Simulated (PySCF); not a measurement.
**GaH$_{2}$Cl: single-point calculation**

- system: GaH$_{2}$Cl, SMILES [H][Ga]([H])[Cl]
- method: RPA/STO-3G, RHF (PySCF 2.14.0)

The geometry comes from this level: GFN2-xTB.

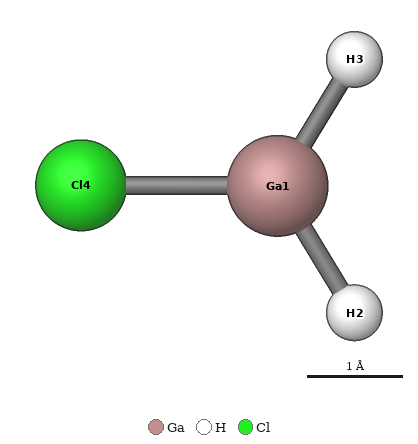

Figure 1. The structure (ball-and-stick view, seen on its broad side; atoms are numbered from 1 in the order of the input). Sticks mark near contacts. Bond lengths as drawn: Cl–Ga 2.07 Å and Ga–H 1.56 Å.

Key numbers:

```tsv
quantity	value
outcome	converged
total energy	−2356.732737 hartree
SCF energy	−2356.667056 hartree
correlation energy	−0.065681 hartree
basis functions	29
HOMO of the SCF reference	−8.45 eV
LUMO of the SCF reference	4.09 eV
hardware	1 thread of Arm Neoverse V2, 24 GiB of memory available, shared host
wall time	0.7 s
peak memory	0.12 GiB
```

The input (calc.py):
```python
from pyscf import gto
from pyscf.gw.rpa import RPA

molecule = gto.M(
    atom='''
Ga     0.057870     0.096670    -0.000620
H      1.622030     0.103190     0.012100
H     -0.675260     1.478330    -0.019590
Cl    -1.004640    -1.678190     0.008110
''',
    basis='sto-3g',
    spin=0,
    max_memory=1860,
    verbose=3,
    charge=0,
)

mf = molecule.RHF()
mf.conv_tol = 1e-10
mf.kernel()
if not mf.converged:
    mf = mf.newton().run(mf.mo_coeff, mf.mo_occ)

rpa = RPA(mf, frozen=14)
rpa.kernel()
e_exx = mf.e_tot
energy = e_exx + rpa.e_corr
print(f'total energy: {energy:.8f} hartree')
```

Command:
```bash
OMP_NUM_THREADS=1 python calc.py
```

Output:
```
converged SCF energy = -2356.66705629453
E(RPA) = -2358.3939234528  E_corr = -0.0656805354913613  E_hf = -2358.32824291731
total energy: -2356.73273683 hartree
```

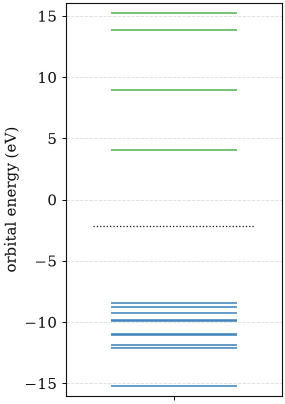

Figure 2. Orbital energies near the frontier (SCF reference); the dotted line parts filled from empty levels, and levels within 0.02 eV of each other stand side by side. Highest filled −8.45 eV, lowest empty 4.09 eV, 12.54 eV apart.
